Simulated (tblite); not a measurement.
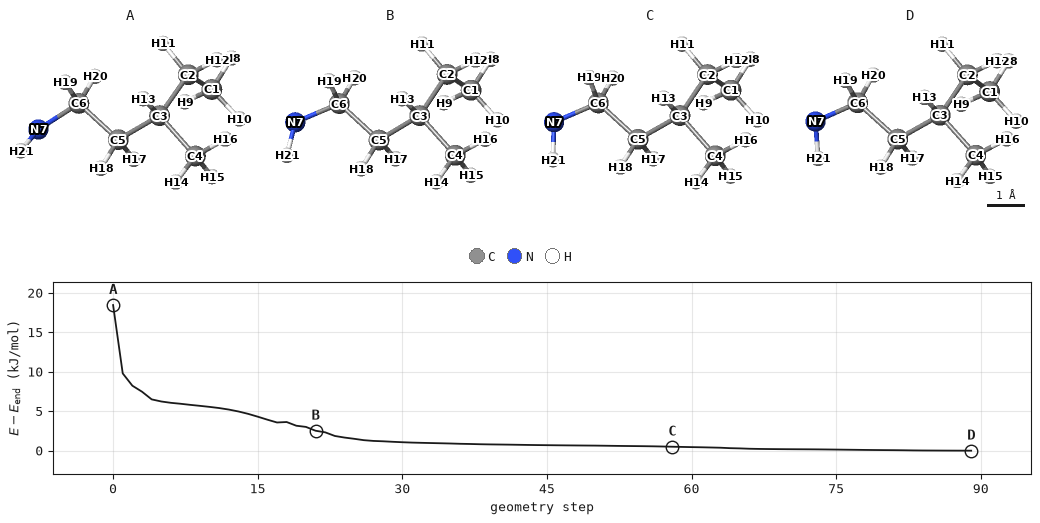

Frames of a relaxation of C₆H₁₄N (multiplicity 2), marked on the history of the run. Style: ball-and-stick. Shown from a free direction.

Method: GFN2-xTB geometry optimisation, gas phase (tblite). 

Q: What happens along the run?

A: The energy falls by 18.5 kJ/mol in 89 geometry steps. H21 moves most after the best rigid fit: 0.88 Å. By element the largest moves are H 0.88 Å, N 0.28 Å, C 0.13 Å. Among the contacts that change: C6–N7 1.463 → 1.392 Å, C3–C4 1.551 → 1.529 Å, C6–H20 1.089 → 1.106 Å, C1–H10 1.100 → 1.087 Å. Among the angles between lasting bonds that change: C5–C6–N7 110.7° → 118.2°, C6–N7–H21 108.3° → 112.4°, N7–C6–H20 109.9° → 106.4°. Groups turn about C6–N7 by about 75°. The run took 1.2 s on 1 thread of AMD EPYC, with other jobs on the host. From step 0 to 21: N7 moves most (0.25 Å), energy −15.9 kJ/mol. From step 21 to 58: H21 moves most (0.35 Å), energy −2.03 kJ/mol. From step 58 to 89: H21 moves most (0.34 Å), energy −0.50 kJ/mol.
